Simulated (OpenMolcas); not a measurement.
# Run report: C$_{3}$H$_{10}$Si, single-point calculation (part 3 of 3)

Continued. System: C$_{3}$H$_{10}$Si, SMILES C[SiH](C)C. Method: CASSCF/ANO-S-VDZP (OpenMolcas 26.06). The geometry comes from this level: PBE0-D4/def2-TZVP.

Geometry of the input (Å):
```
C  -0.9568  1.0826  -1.0384
Si -0.3388  -0.0146  0.3489
C  1.2394  0.6841  1.0778
C  -0.0513  -1.7567  -0.2776
H  -1.8881  0.6972  -1.4609
H  -1.1459  2.0987  -0.6831
H  -0.2216  1.1413  -1.8459
H  -1.3795  -0.0593  1.4204
H  2.0290  0.7335  0.3228
H  1.6018  0.0635  1.9012
H  1.0818  1.6941  1.4643
H  -0.9688  -2.1840  -0.6898
H  0.7069  -1.7673  -1.0657
H  0.2919  -2.4131  0.5260
```

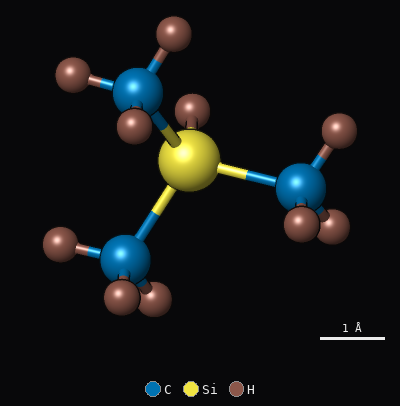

The structure (ball-and-stick view, seen at a tilt).

**What the program printed, continued**
```
               1 C1            2 SI2           3 C3            4 C4            5 H5            6 H6
    1 C1       0.000000
    2 SI2      1.873599        0.000000
    3 C3       3.075776        1.873551        0.000000
    4 C4       3.075772        1.873518        3.075796        0.000000
    5 H5       1.092867        2.486436        4.028204        3.285675        0.000000
    6 H6       1.092912        2.486458        3.285045        4.028236        1.766362        0.000000
    7 H7       1.093627        2.483342        3.300239        3.299541        1.767108        1.767215
    8 H8       2.743776        1.494378        2.743840        2.743809        3.022062        3.022622
    9 H9       3.299960        2.483307        1.093587        3.299882        4.304251        3.599388
   10 H10      4.028182        2.486295        1.092916        3.285276        4.887197        4.286082
   11 H11      3.285320        2.486338        1.092849        4.028170        4.286130        3.120525
   12 H12      3.285170        2.486382        4.028220        1.092841        3.121061        4.286365
   13 H13      3.300087        2.483252        3.299623        1.093655        3.600551        4.304092
   14 H14      4.028215        2.486353        3.285557        1.092895        4.286506        4.887283

               7 H7            8 H8            9 H9           10 H10          11 H11          12 H12
    7 H7       0.000000
    8 H8       3.667545        0.000000
    9 H9       3.151946        3.667578        0.000000
   10 H10      4.304323        3.022317        1.767129        0.000000
   11 H11      3.600259        3.022306        1.767191        1.766391        0.000000
   12 H12      3.598958        3.022576        4.303948        4.286318        4.887204        0.000000
   13 H13      3.151314        3.667564        3.151171        3.599329        4.303805        1.767176
   14 H14      4.303876        3.022235        3.599986        3.120987        4.286425        1.766358

              13 H13          14 H14
   13 H13      0.000000
   14 H14      1.767142        0.000000

                    **************************************
                    *    Valence Bond Angles / degree    *
                    **************************************
                          Atom centers                 Phi
                      5 H5       1 C1       6 H6       107.82
                      5 H5       1 C1       7 H7       107.84
                      6 H6       1 C1       7 H7       107.85
                      9 H9       3 C3      10 H10      107.84
                      9 H9       3 C3      11 H11      107.85
                     10 H10      3 C3      11 H11      107.83
                     12 H12      4 C4      13 H13      107.85
                     12 H12      4 C4      14 H14      107.83
                     13 H13      4 C4      14 H14      107.84
--

            Nuclear Potential Energy            175.33263181 au

--- Stop Module: gateway /rc=_RC_ALL_IS_WELL_ ---

--- Start Module: seward ---

                                              &SEWARD

                       available to each process: 1.9 GB of memory, 1 thread

               SEWARD will generate:
                  Multipole Moment integrals up to order  2
                  Kinetic Energy integrals
                  Nuclear Attraction integrals (point charge)
                  One-Electron Hamiltonian integrals
                  Velocity integrals
                  Orbital angular momentum around ( -0.1683  -0.0072   0.1733 )
                  Velocity quadrupole around ( -0.1683  -0.0072   0.1733 )
                  RI decomposed two-electron repulsion integrals stored Cholesky style
                   - acCD auxiliary basis
                   - CD Threshold:   1.00E-04

                   Integrals are discarded if absolute value <: 1.00E-14
                   Integral cutoff threshold is set to       <: 1.00E-16

            Nuclear Potential Energy            175.33263181 au

      Basis set specifications :
      Symmetry species         a
      Basis functions          110

--- Stop Module: seward /rc=_RC_ALL_IS_WELL_ ---
--- Module seward spent 1 second ---

>>> COPY step2.RunFile RUNFIL2

--- Start Module: expbas ---

                                              &EXPBAS

                       available to each process: 1.9 GB of memory, 1 thread

 Header on input orbitals file:
* RASSCF average (pseudo-natural) orbitals

 Information from input runfile
           Number of symmetries    1
      Number of basis functions   34

 Information from expanded basis set runfile
           Number of symmetries    1
      Number of basis functions  110
 New orbitals have been built in file EXPORB
--- Stop Module: expbas /rc=_RC_ALL_IS_WELL_ ---

--- Start Module: rasscf ---

                                              &RASSCF

                       available to each process: 1.9 GB of memory, 1 thread

      Header of the ONEINT file:
      --------------------------

      OrdInt status: non-squared

      Cartesian coordinates in angstrom:
      -----------------------------------------------------
      No.  Label        X            Y            Z
      -----------------------------------------------------
       1   C1        -0.95680000   1.08260000  -1.03840000
       2   SI2       -0.33880000  -0.01460000   0.34890000
       3   C3         1.23940000   0.68410000   1.07780000
       4   C4        -0.05130000  -1.75670000  -0.27760000
       5   H5        -1.88810000   0.69720000  -1.46090000
       6   H6        -1.14590000   2.09870000  -0.68310000
       7   H7        -0.22160000   1.14130000  -1.84590000
       8   H8        -1.37950000  -0.05930000   1.42040000
       9   H9         2.02900000   0.73350000   0.32280000
      10   H10        1.60180000   0.06350000   1.90120000
      11   H11        1.08180000   1.69410000   1.46430000
      12   H12       -0.96880000  -2.18400000  -0.68980000
      13   H13        0.70690000  -1.76730000  -1.06570000
      14   H14        0.29190000  -2.41310000   0.52600000
      -----------------------------------------------------
      Nuclear repulsion energy =  175.33263181

++    Wave function specifications:
      -----------------------------

      Number of closed shell electrons          36
      Number of electrons in active shells       6
      Max number of holes in RAS1 space          0
      Max nr of electrons in RAS3 space          0
      Number of inactive orbitals               18
      Number of active orbitals                  6
      Number of secondary orbitals              86
      Spin quantum number                      0.0
      State symmetry                             1
--

++    Orbital specifications:
      -----------------------

      Symmetry species                           1
                                                 a
      Frozen orbitals                            0
      Inactive orbitals                         18
      Active orbitals                            6
      RAS1 orbitals                              0
      RAS2 orbitals                              6
      RAS3 orbitals                              0
      Secondary orbitals                        86
      Deleted orbitals                           0
      Number of basis functions                110
--

++    CI expansion specifications:
      ----------------------------

      Number of CSFs                           175
      Number of spin combinations              210
      Number of determinants                   400
      Number of root(s) required                 1
      Root chosen for geometry opt.              1
      CI root used                               1

      highest root included in the CI            1
      max. size of the explicit Hamiltonian    175
--

++    Optimization specifications:
      ----------------------------

      RASSCF algorithm: LK RI/DF
      Maximum number of macro iterations       200
      Maximum number of SX iterations          100
      Threshold for RASSCF energy            1.000E-08
      Threshold for max MO rotation          1.000E-01
      Threshold for max BLB element          1.000E-04
      Level shift parameter                  5.000E-01
      Make Quasi-Newton update
--

      The MO-coefficients are taken from the file:
      step2.ExpOrb
      Title:Basis set expanded orbital file EXPORB

      Total molecular charge    0.00

      ************************************************************************************************************************
      *                                            Wave function control section                                             *
      ************************************************************************************************************************

                                         RASSCF iterations: Energy and convergence statistics
                                         ----------------------------------------------------

          iter iter root      energy       change     param      element    value   shift minimum  type update hh:mm:ss
 Nr of preliminary CI iterations:   1
        1   1   14    1  -408.06427653    0.00E+00  -1.03E-01*   9  35 1  1.82E-01*  0.00   0.00    SX    NO    0:00:00
        2   1   24    1  -408.40962249   -3.45E-01*  6.01E-02   17  29 1  4.77E-02*  0.00   0.00    SX    NO    0:00:00
        3   1   19    1  -408.45060171   -4.10E-02*  3.89E-02   19  52 1  1.91E-02*  0.00   0.00    SX    NO    0:00:00
        4   1   14    1  -408.45526684   -4.67E-03*  2.58E-02   19  52 1  7.69E-03*  0.00   0.00    SX    NO    0:00:00
        5   1   13    1  -408.45621816   -9.51E-04*  2.63E-02   19  52 1  4.21E-03*  0.00   1.49    QN   YES    0:00:00
        6   1   12    1  -408.45650337   -2.85E-04*  9.81E-03   20  49 1  8.33E-04*  0.00   1.18    QN   YES    0:00:00
        7   1   12    1  -408.45652740   -2.40E-05*  4.79E-03   12  25 1  5.39E-04*  0.00   1.21    QN   YES    0:00:00
        8   1   11    1  -408.45653268   -5.28E-06*  8.39E-04   17  29 1 -1.73E-04*  0.00   1.03    QN   YES    0:00:00
        9   1   10    1  -408.45653329   -6.12E-07* -7.15E-04   11  33 1 -7.52E-05   0.00   1.38    QN   YES    0:00:00
       10   1    9    1  -408.45653340   -1.11E-07* -1.56E-04   12  25 1 -5.21E-05   0.00   0.77    QN   YES    0:00:00
       11   1    8    1  -408.45653343   -3.26E-08* -1.44E-04   12  25 1 -1.27E-05   0.00   1.43    QN   YES    0:00:00
       12   1    7    1  -408.45653344   -9.93E-09  -9.20E-05   21  25 1 -3.52E-06   0.00   1.45    QN   YES    0:00:00
      Convergence after 12 iterations
       13   1    7    1  -408.45653345   -2.73E-09  -9.20E-05   14  37 1 -2.83E-06   0.00   1.45    QN   YES    0:00:00

      ************************************************************************************************************************
                                                      Wave function printout:
                       occupation of active orbitals, and spin coupling of open shells (u,d: Spin up or down)
      ************************************************************************************************************************

      Note: transformation to natural orbitals
      has been made, which may change the order of the CSFs.

      printout of CI-coefficients larger than  0.05 for root  1
      energy=    -408.456533
      conf/sym  111111     Coeff  Weight
             1  222000  -0.98842 0.97697
            20  2udu0d  -0.05863 0.00344
            27  u2d0ud   0.05864 0.00344

      Natural orbitals and occupation numbers for root  1
      sym 1:   1.983023   1.983021   1.987553   0.012828   0.012827   0.020748

      ************************************************************************************************************************
      *                                                    Final results                                                     *
      ************************************************************************************************************************

++    Final optimization conditions:
      ------------------------------

      Average CI energy                            -408.45653345
      RASSCF energy for state  1                   -408.45653345
      Super-CI energy                                -0.00000000
      RASSCF energy change                           -0.00000000
      Max change in MO coefficients               1.508E-04
      Max non-diagonal density matrix element    -9.196E-05
      Maximum BLB matrix element                 -2.827E-06
      (orbital pair  14,  37 in symmetry   1)
      Norm of electronic gradient            1.680E-05
--

      Final state energy(ies):
      ------------------------

::    RASSCF root number  1 Total energy:   -408.45653345
      Von Neumann Entropy (Root   1) =  0.19516

      Mulliken population analysis for root number:  1
      -----------------------------------------------

++    Molecular charges:
      ------------------

      Mulliken charges per centre
      ---------------------------

                C1      SI2     C3      C4      H5      H6      H7      H8      H9      H10     H11     H12
      Total    6.2454 13.9068  6.2454  6.2454  0.9123  0.9123  0.9166  1.1335  0.9166  0.9123  0.9122  0.9122

      N-E     -0.2454  0.0932 -0.2454 -0.2454  0.0877  0.0877  0.0834 -0.1335  0.0834  0.0877  0.0878  0.0878

                H13     H14
      Total    0.9166  0.9123

      N-E      0.0834  0.0877

      Total electronic charge=   42.000000

      Total            charge=   -0.000000
--

      Expectation values of various properties for root number:  1
      -----------------------------------------------------------

++    Molecular properties:
      ---------------------

      Charge (e):
                      =   -0.0000
      Dipole Moment (debye):
      Origin of the operator (angstrom)=   -0.0891   -0.0038    0.0917
                   X=  4.1589E-01               Y=  1.7500E-02               Z= -4.2785E-01           Total=  5.9693E-01
      Quadrupole Moment (debye*angstrom):
      Origin of the operator (angstrom)=   -0.0891   -0.0038    0.0917
                  XX= -3.6407E+01              XY= -1.9505E-02              XZ=  4.6863E-01              YY= -3.5952E+01
                  YZ=  2.0568E-02              ZZ= -3.6434E+01
      In traceless form (debye*angstrom)
                  XX= -2.1352E-01              XY= -2.9257E-02              XZ=  7.0295E-01              YY=  4.6851E-01
                  YZ=  3.0853E-02              ZZ= -2.5498E-01
--

      LoProp population analysis for root number:  1
      -----------------------------------------------

++    LoProp analysis:
      ----------------

++    Static properties:
      ------------------

      LoProp Charges per center

                   C1       SI2      C3       C4       H5       H6       H7       H8       H9       H10
      Nuclear      6.0000  14.0000   6.0000   6.0000   1.0000   1.0000   1.0000   1.0000   1.0000   1.0000
      Electronic  -6.6625 -12.9407  -6.6625  -6.6625  -0.8747  -0.8747  -0.8800  -1.1835  -0.8800  -0.8747

      Total       -0.6625   1.0593  -0.6625  -0.6625   0.1253   0.1253   0.1200  -0.1835   0.1200   0.1253

                   H11      H12      H13      H14
      Nuclear      1.0000   1.0000   1.0000   1.0000
      Electronic  -0.8747  -0.8747  -0.8800  -0.8747

      Total        0.1253   0.1253   0.1200   0.1253
--

      Natural Bond Order analysis for root number:  1

++    Natural Bond Order analysis
      ---------------------------
      Based on LoProp computed density
      -------------------------------------------------------------------------------------
      Atom A       Atom B       Bond Order
      -------------------------------------------------------------------------------------
      NBO located      0.996 non-bonded electrons on atom C1
      NBO located      1.000 non-bonded electrons on atom SI2
      NBO located      0.997 non-bonded electrons on atom SI2
      NBO located      0.999 non-bonded electrons on atom SI2
      NBO located      0.999 non-bonded electrons on atom SI2
      NBO located      0.999 non-bonded electrons on atom SI2
      NBO located      0.996 non-bonded electrons on atom C3
      NBO located      0.996 non-bonded electrons on atom C4
      The remaining   18.080 electrons are to be considered as diffuse
--

--

      Average orbitals are written to the RASORB file
      Natural orbitals for root   1 are written to the RASORB.1 file
      Spin density orbitals for root   1 are written to the SPDORB.1 file

--- Stop Module: rasscf /rc=_RC_ALL_IS_WELL_ ---
--- Module rasscf spent 5 seconds ---

.##################.
.# Happy landing! #.
.##################.

    Timing: Wall=10.22 User=9.26 System=0.75
```

**Results in brief**

- outcome: converged
- total energy: −408.456533 hartree
- CASSCF energy: −408.456533 hartree
- basis functions: 110
- wall time: 11 s
- peak memory: 0.37 GiB

**Notes**

Also noted for this run: an active orbital turned away from the chosen space.

Hardware used: one thread of Intel Xeon Platinum 8488C (Sapphire Rapids). The host was shared with other jobs.
